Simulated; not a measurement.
# From PBE to G0W0: Si2MoAs4 (MoSi2N4-type monolayer), part 2 of 2

How far does one-shot GW move the PBE gap of Si2MoAs4 (MoSi2N4-type monolayer)?

PBE, then G0W0 on it, plane waves, PAW. Known limits of the many-body steps: not at the basis limit; coarse mesh for a sheet; no spin-orbit coupling.

So far. Step 3 (The PBE band structure): The gap is direct, at (0.333, 0.333, 0.000).

## (4) The quasiparticle correction

G0W0 replaces the xc potential by the self-energy, built once from these orbitals. Only a window of levels is corrected, while the sums run over the empty bands that the input names. This step takes PAW set soft_1 files.

This step: G0W0 on PBE, plane waves, PAW; PAW set soft_1.

input.yaml

```yaml
crystal:
  lattice:
    - [3.620359107, 0.0, 0.0]
    - [-1.8101795535, 3.1353229575, 0.0]
    - [0.0, 0.0, 43.0]
  atoms:
    - { symbol: Mo, position: [0.0, 0.0, 0.5] }
    - { symbol: As, position: [0.3333333333, 0.6666666667, 0.5347391276] }
    - { symbol: As, position: [0.3333333333, 0.6666666667, 0.4652608724] }
    - { symbol: Si, position: [0.3333333333, 0.6666666667, 0.5894971082] }
    - { symbol: Si, position: [0.3333333333, 0.6666666667, 0.4105028918] }
    - { symbol: As, position: [0.6666666667, 0.3333333333, 0.615340177] }
    - { symbol: As, position: [0.6666666667, 0.3333333333, 0.384659823] }
  periodic: [true, true, false]
kpoints:
  mp_grid: { grid: [6, 6, 1] }
hamiltonian:
  xc: pbe
  pseudopotentials: { kind: paw, paw: { folder: soft_1 } }
scf:
  occupations: { method: fixed }
  convergence: { dr2_threshold: 1.0e-10 }
gw:
  n_empty_bands: 580
  ecut_chi: 65.0
  qp_bands: [v2, c2]
  qp_kpoints: band_edges
  screening: { model: contour_deformation }
```

Started as:

```sh
$ dft run input.yaml --threads 4 --pin off --max-ram 17510MiB --backend cpu --events-out ev --progress --plain --runs-dir out
```

Numbers of over 12 decimals in the logs are rounded to 6 here.

What it wrote:

```text
[...]
Crystal: 7 atoms, lattice volume = 488.093 Å³
Basis set: ecut = 420 eV, 9407 PW (Γ)
Bands: 50, of which v1, the nominal top of the filled ones, is band 41 counted from 1 (40 counted from 0)
Symmetry: 12 space group operations
[...]
k-points: 7 of 36 (time reversal used)
[...]
SCF iter   1: F=—  HF=-25654.138599 eV  |F-HF|=—  |Δ(HF+E_count)|=         —  Δρ=2.94e-2  dr2=5.62e0  ethr=3.10e-3  ⟨swp⟩=7.0  Hψ=1457  notcnv=0  defer=40
[...]
SCF iter  12: F=-25652.940958 eV  HF=-25652.940958 eV  |F-HF|=1.20e-10  |Δ(HF+E_count)|=   1.36e-9  Δρ=1.30e-7  dr2=7.43e-11  ethr=1.00e-12  ⟨swp⟩=20.1  Hψ=2478  notcnv=0
SCF 1 converged in 12 iterations: F = -25652.940958 eV  dr2 = 7.43e-11
[...]
G₀W₀ screening: q 1/7
[... further progress lines ...]
SCF converged after 12 iterations
Free energy (F): -25652.940958 eV
[...]
Internal energy: -25652.940958 eV  (E = F + TS)
E sigma→0 (E₀):  -25652.940958 eV
Fermi energy:    -4.836442 eV
[...]
--- Band table (eV; the first three rows and the last of 7) ---
  k-point 0: bands = [... 37 lower, -5.5585, -5.5172, -5.5172, -5.0329, -2.4872, -2.4834, -2.1937, -2.1937, ... 5 higher]
  k-point 1: bands = [... 37 lower, -6.1567, -6.0411, -5.7799, -5.2155, -2.9712, -2.9074, -2.1741, -2.0193, ... 5 higher]
  k-point 2: bands = [... 37 lower, -6.7217, -6.0986, -6.0353, -5.6595, -3.4612, -3.2896, -3.2274, -3.0024, ... 5 higher]
  k-point 6: bands = [... 37 lower, -6.6911, -6.6867, -6.5750, -4.8364, -4.2431, -3.8261, -2.8984, -2.4816, ... 5 higher]
  ° read free of the cell's end (the report's vacuum.weakly_bound_levels)
--- G₀W₀: contour deformation, 7 samples at zero and on the imaginary axis and 2 off it, 36 q-points, 580 empty bands' worth ---
  eigenvalues of the whole cell's RPA ε∞ on this k-mesh (on a slab, of 1 + 4πα/V) = 1.2720, 7.5271, 7.5271; static W/v taken at q = 0 is 0.288809
  bands read: the sum over 621 bands ends inside a degenerate multiplet in 1 slot, whose members it reads at an even weight; the widest, k=0: bands 621 to 622 (counted from 1) at 1/2 each
  gw.qp_kpoints: band_edges: 6 of 7 stored k-points solved, in 2 passes; an edge of the gap read off the rows below is read off those points alone
    valence top: of the k-points left out ik 4 came nearest to being solved in a further pass, in band 41 (counted from 1, as in the quasiparticle table): it holds the edge there only if its correction is more favourable than any solved in that band by at least 0.732 eV; those differ by 0.270 eV
    conduction bottom: of the k-points left out ik 4 came nearest to being solved in a further pass, in band 42 (counted from 1, as in the quasiparticle table): it holds the edge there only if its correction is more favourable than any solved in that band by at least 0.606 eV; those differ by 0.461 eV
  `?` marks the rows in doubt; gw_qp.tsv's column doubts and the gw_qp event give each row's grounds
    ik  band        ε_KS         Σx   Σc(E_QP)       V_xc       Z   E_QP_lin       E_QP  E_QP is
     0    40     -5.5172   -16.6074     1.2633   -15.1571  0.7074    -5.7078    -5.7041  root
     0    41     -5.0329   -17.3822     0.9121   -16.5315  0.6828    -4.9717    -4.9714  root
     0    42     -2.4872   -10.0284    -3.8249   -14.6213  0.7127    -1.9154    -1.7193  root ?
     0    43     -2.4834    -9.7524    -4.1032   -14.3477  0.7150    -1.9229    -1.9913  root ?
     1    40     -5.7799   -15.8120     1.4277   -14.1902  0.7111    -5.9776    -5.9739  root
     1    41     -5.2155   -17.9037     1.0064   -16.9878  0.6766    -5.1257    -5.1249  root
     1    42     -2.9712    -9.9964    -3.7618   -14.0647  0.6960    -2.6506    -2.6647  root
     1    43     -2.9074   -10.4595    -3.8449   -14.6843  0.7034    -2.5029    -2.5276  root
     2    40     -6.0353   -18.2869     1.5511   -16.7843  0.6684    -5.9872    -5.9868  root
     2    41     -5.6595   -17.4298     1.0642   -16.4388  0.6665    -5.5869    -5.5863  root
     2    42     -3.4612   -12.1063    -3.6950   -16.1727  0.6868    -3.0658    -3.0899  root
     2    43     -3.2896    -8.8067    -3.7473   -12.8654  0.7141    -2.9641    -2.9782  root
     3    40     -5.6771   -16.9961     1.0333   -15.9862  0.6724    -5.6538    -5.6537  root
     3    41     -5.4877   -17.4163     1.3217   -16.0761  0.6929    -5.5062    -5.5062  root
     3    42     -3.5272   -14.6688    -3.9150   -19.0648  0.6701    -2.9851    -3.0460  root ?
     3    43     -3.4771   -12.3230    -3.8818   -16.6428  0.6820    -2.9967    -3.0392  root ?
     5    40     -6.1932   -15.6105     1.6459   -13.7182  0.6966    -6.4471    -6.4396  root
     5    41     -5.3345   -18.3906     0.7260   -17.8466  0.6718    -5.1552    -5.1526  root
     5    42     -3.8853   -14.1642    -3.4419   -18.0587  0.6793    -3.3876    -3.4328  root ?
     5    43     -3.4055   -14.2583    -4.1111   -18.8554  0.6651    -2.8596    -2.9195  root ?
     6    40     -6.5750   -15.2506     1.7276   -13.2132  0.6859    -6.8986    -6.8848  root
     6    41     -4.8364   -18.6817     0.1618   -18.7711  0.6774    -4.5892    -4.5852  root
     6    42     -4.2431   -15.6855    -2.9763   -19.3420  0.6690    -3.6916    -3.5628  root ?
     6    43     -3.8261   -12.7345    -3.7322   -16.9189  0.6899    -3.3295    -3.3739  root ?
```

Elapsed: 18 min, on 4 threads of Arm Neoverse V1, shared host; peak memory 7.8 GiB; 69 min of CPU time.

Numbers from this step:

- bands summed: 621
- plane waves in the screening matrix: 615
- q-points in the mesh: 36
- G0W0 gap on the mesh: 1.022 eV
- k of the valence top: 0.3333, 0.3333, 0
- k of the conduction bottom: 0.3333, 0.3333, 0
- starting gap on the mesh: 0.5934 eV
- Z at the valence top: 0.6774
- Z at the conduction bottom: 0.6690
- least direct G0W0 gap on the computed points: 1.022 eV

The gap on the mesh goes from 0.59 eV to 1.02 eV, a correction of +0.43 eV. The program marks an edge row as in doubt. Between the two edge states, bare exchange in place of the xc potential would open the gap by 3.57 eV, and correlation takes back 3.14 eV.

Limits: finite bands, cutoff and mesh; coarse mesh for a sheet; no spin-orbit coupling. v1 is the top filled band, c1 the lowest empty one. The levels before and after the correction (eV, zero at the valence-band top of each column):

```tsv
	conduction bottom	valence top
Kohn-Sham	0.59	0.00
G0W0	1.02	0.00
```

```tsv
	level	occupation	energy (eV)
Kohn-Sham	(0.333 0.333 0) v2	2	-1.739
Kohn-Sham	(0.333 0.333 0) v1	2	0.000
Kohn-Sham	(0.333 0.333 0) c1	0	0.593
Kohn-Sham	(0.333 0.333 0) c2	0	1.010
G0W0	(0.333 0.333 0) v2	2	-2.300
G0W0	(0.333 0.333 0) v1	2	0.000
G0W0	(0.333 0.333 0) c1	0	1.022
G0W0	(0.333 0.333 0) c2	0	1.211
```

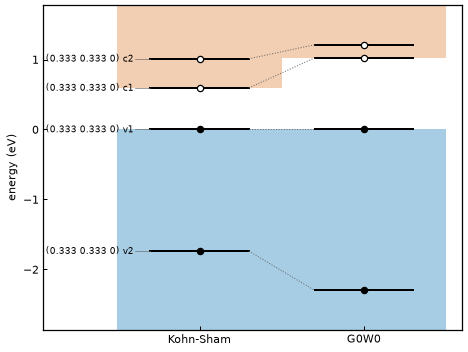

Levels before and after the correction. Shaded: valence and conduction bands. Filled marks are occupied levels, open marks empty ones.

The parts of the quasiparticle energy at the two band edges (eV; QP = start + Σx + Σc − Vxc):

```tsv
run	edge	start	Σx	Σc	Vxc	Z	QP
G0W0	valence top	-4.84	-18.68	0.16	-18.77	0.68	-4.59
G0W0	conduction bottom	-4.24	-15.69	-2.98	-19.34	0.67	-3.56
```

## (5) What spin-orbit coupling does to the gap

The many-body steps leave out spin-orbit coupling, so its effect is taken from a two-component run, with twice the bands.

This step: DFT, PBE with spin-orbit coupling, plane waves, PAW; PAW set soft_1.

input.yaml: that of step 4 with these lines changed.

```diff
@@ -15,14 +15,22 @@
 kpoints:
-  mp_grid: { grid: [6, 6, 1] }
+  mp_grid: { grid: [9, 9, 1] }
+  band_path:
+    path:
+      - [0, 0, 0]
+      - [0.5, 0, 0]
+      - [0.3333333333333, 0.3333333333333, 0]
+      - [0, 0, 0]
+    npoints: 10
 hamiltonian:
   xc: pbe
-  pseudopotentials: { kind: paw, paw: { folder: soft_1 } }
+  pseudopotentials: { kind: paw_fr, paw: { folder: soft_1 } }
 scf:
-  occupations: { method: fixed }
-  convergence: { dr2_threshold: 1.0e-10 }
-gw:
-  n_empty_bands: 580
-  ecut_chi: 65.0
-  qp_bands: [v2, c2]
-  qp_kpoints: band_edges
-  screening: { model: contour_deformation }
+  occupations: { method: fermi_dirac, width: 0.02 }
+  n_extra_bands: 12
+magnetization:
+  noncollinear: true
+  spin_orbit: true
+output:
+  eigenvalues: true
+  forces: true
+  stress: true
```

What it wrote:

```text
[...]
non-collinear run that drives no moment, with spin-orbit: no starting moment large enough to seed its density (crystal.atoms[].spin), no starting occupations that ask for one, no magnetisation constraint and no magnetic field, so the semilocal B_xc is pinned to zero
Crystal: 7 atoms, lattice volume = 488.093 Å³
Basis set: ecut = 420 eV, 9407 PW (Γ), exchange–correlation on 50×50×576 points (8 copies of the dense FFT grid, shifted against one another)
Bands: 94, of which v1, the nominal top of the filled ones, is band 82 counted from 1 (81 counted from 0)
Symmetry: 12 space group operations + 12 with time reversal
[...]
k-points: 12 of 81 (time reversal used)
Projection manifold: j_resolved (fully-relativistic pseudo-atomic orbitals)
[...]
SCF iter   1: F=—  HF=-25655.848157 eV  |F-HF|=—  |Δ(HF+E_count)|=         —  Δρ=2.95e-2  dr2=5.66e0  dr2_m=0.00e0 (ungated)  ethr=3.10e-3  |M|=0.00e0 ∫|m|=0.00e0 μB  |m|>n=0.0e0 m-floor=0.0e0 τ_xc=0.0e0  β_m=0.30  ⟨swp⟩=11.3  Hψ=6933  notcnv=0
[...]
spin=Noncollinear: Resta preconditioning applied to the charge; magnetization (m_x, m_y, m_z) channels mix plain (no charge-response kernel on spin).
SCF iter   2: F=—  HF=-25654.936000 eV  |F-HF|=—  |Δ(HF+E_count)|=   9.12e-1  Δρ=1.48e-2  dr2=1.69e0  dr2_m=0.00e0 (ungated)  ethr=3.10e-3  |M|=0.00e0 ∫|m|=0.00e0 μB  |m|>n=0.0e0 m-floor=0.0e0 τ_xc=0.0e0  β_m=0.34  ⟨swp⟩=3.9  Hψ=2688  notcnv=0  defer=64
[...]
site 2: m = (+0.0000, +0.0000, +0.0000) μB, |m| = 0.0000 μB  (R = 0.97 Å)
  site 3: m = (+0.0000, +0.0000, +0.0000) μB, |m| = 0.0000 μB  (R = 0.97 Å)
  site 4: m = (+0.0000, +0.0000, +0.0000) μB, |m| = 0.0000 μB  (R = 0.97 Å)
  site 5: m = (+0.0000, +0.0000, +0.0000) μB, |m| = 0.0000 μB  (R = 0.98 Å)
  site 6: m = (+0.0000, +0.0000, +0.0000) μB, |m| = 0.0000 μB  (R = 0.98 Å)
Free energy (F): -25654.647246 eV
[...]
Internal energy: -25654.647245 eV  (E = F + TS)
E sigma→0 (E₀):  -25654.647246 eV
Entropy (-TS):   -0.000000 eV (-0.000 meV/atom)
Fermi energy:    -4.505481 eV
[...]
--- Forces (eV/Å), atoms counted from 1 ---
  atom   1  Mo     0.00000000    -0.00000000     0.00000000
  atom   2  As    -0.00000000    -0.00000000    -0.00303173
  atom   3  As    -0.00000000    -0.00000000     0.00303173
  atom   4  Si     0.00000000    -0.00000000    -0.01279856
  atom   5  Si    -0.00000000    -0.00000000     0.01279856
  atom   6  As     0.00000000     0.00000000     0.01549034
  atom   7  As     0.00000000     0.00000000    -0.01549034
  max |Σ_I F_I| component: 6.80e-17 eV/Å
--- 2D stress c σ (N/m, compression-positive) ---
       -0.136223       0.000000       0.000000
        0.000000      -0.136223       0.000000
        0.000000       0.000000       0.000000
  P = ½ c Tr σ = -0.1362 N/m
--- Band table (eV; the first three rows and the last of 12) ---
  k-point 0: bands = [... 78 lower, -5.4396, -5.4396, -5.0172, -5.0172, -2.4940, -2.4940, -2.4886, -2.4886, ... 8 higher]
  k-point 1: bands = [... 78 lower, -5.6995, -5.6995, -5.0727, -5.0727, -2.6821, -2.6821, -2.6592, -2.6592, ... 8 higher]
  k-point 2: bands = [... 78 lower, -5.9096, -5.9096, -5.4008, -5.4008, -3.1843, -3.1843, -3.0330, -3.0330, ... 8 higher]
  k-point 11: bands = [... 78 lower, -6.5842, -6.5782, -4.9324, -4.7511, -4.2525, -4.2363, -3.8891, -3.7748, ... 8 higher]
[key lines of the parts left out:]
SCF converged after 10 iterations
Magnetization: |M| = 0.0000 μB,  M = (+0.0000, +0.0000, +0.0000) μB
```

It took 3.1 min on 4 threads; peak memory 3.7 GiB; 12 min of CPU time.

Numbers from this step:

```
filled bands                    : 82
gap                             : 0.4985 eV
valence top at                  : K
conduction bottom at            : K
least direct gap                : 0.4985 eV
cell height                     : 43 Å
thickness between outer atoms   : 9.919 Å
ionisation potential (top face) : 4.751 eV
electron affinity (top face)    : 4.252 eV
```

The gap stands −0.09 eV against PBE.

With spin-orbit coupling the PBE gap goes from 0.593 eV to 0.499 eV, a change of −0.095 eV, read at the same corners and edge points and on the mesh. Added to the G0W0 gap, 1.022 eV, it gives 0.928 eV.

## (6) Outcome

| Quantity | Value |
| --- | --- |
| PBE gap | 0.59 eV, direct |
| G0W0 gap on the mesh | 1.02 eV, from k = (0.333, 0.333, 0.000) to k = (0.333, 0.333, 0.000) |
| with the spin-orbit change | 0.93 eV |
| GW settings | 6×6×1 mesh, 580 empty bands, screening to 65 eV, PAW set soft_1 files |
| known limits | not at the basis limit; coarse mesh for a sheet |

In words: The correction moves the gap on the mesh from 0.59 eV to 1.02 eV (+0.43 eV): the valence edge shifts by +0.25 eV and the conduction edge by +0.68 eV on the run's own scale; in a sheet such absolute shifts are far from their band limit. Z is 0.68 and 0.67 at the edges. The GW step took 18 min, about 62 times the 17 s of the PBE step. Bands and cutoff are finite, so the gap is not at the basis limit. The miss can reach some tenths of an eV and take either sign; the mesh is an error of its own. The mesh in the plane is coarse for a sheet; gap and any exciton binding can still move on denser ones. The program marks a band-edge row as in doubt, so the gap is less sure than its digits.

[Paths, hosts, dates, memory and timing lines, banners, echoed tables and standing remarks are left out of the program output.]

[Logs are printed without paths, hosts, clocks, repeated set-up lines and the standing remarks that a program may print on its own settings, such as how far it seeks lower states.]

[Runs of the session that timed out or met a known fault of the program may be left out.]

[Cells called generated may have been cut or substituted from an entry of the Crystallography Open Database or the Materials Project.]

[Hosts, paths, dates, database ids (printed as entryN), source tags and the programs' standing remarks are cut or masked in the printed files.]
